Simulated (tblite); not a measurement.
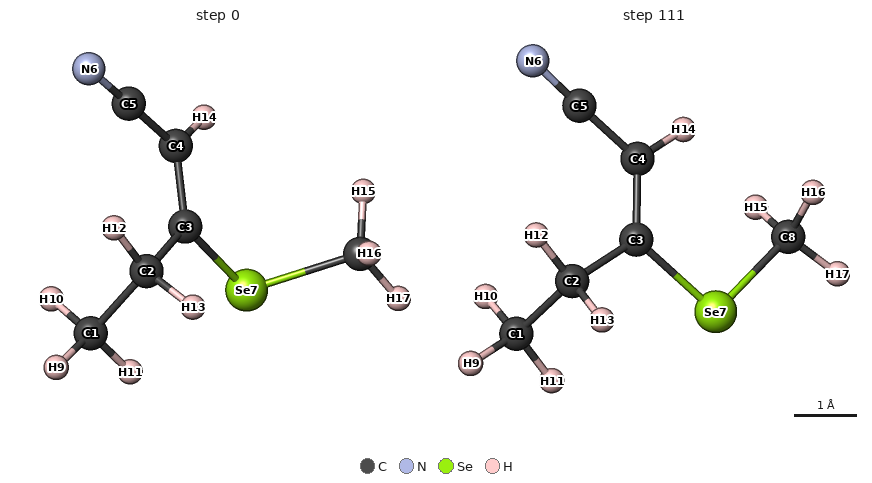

The structure of C₆H₉NSe before (left) and after (right) a relaxation, at one scale.

Style: ball-and-stick. Shown at a tilt.

These are results of GFN2-xTB geometry optimisation, gas phase (tblite 0.8.0), not measurements. 

> Describe what moved and what it gained.

H16 moves most after the best rigid fit: 1.19 Å. By element the largest moves are H 1.19 Å, Se 1.16 Å, C 0.59 Å, N 0.49 Å. Among the contacts that change: C8–H16 1.123 → 1.087 Å, C4–C5 1.437 → 1.402 Å, C2–H13 1.128 → 1.095 Å, C5–N6 1.180 → 1.149 Å. Among the angles between lasting bonds that change: C5–C4–H14 124.3° → 114.7°, C1–C2–C3 104.4° → 111.3°, H15–C8–H17 116.0° → 109.6°. Among other motions, groups turn about C3–Se7 by about 65°. The energy falls by 58.2 kJ/mol in 111 geometry steps.

Run time: the GFN2-xTB geometry optimisation behind this (17 atoms in its input) took 0.63 s (wall time) on one thread of Arm Neoverse V2, with a peak memory of 0.18 GiB. The host was shared with other jobs, which can slow a run.
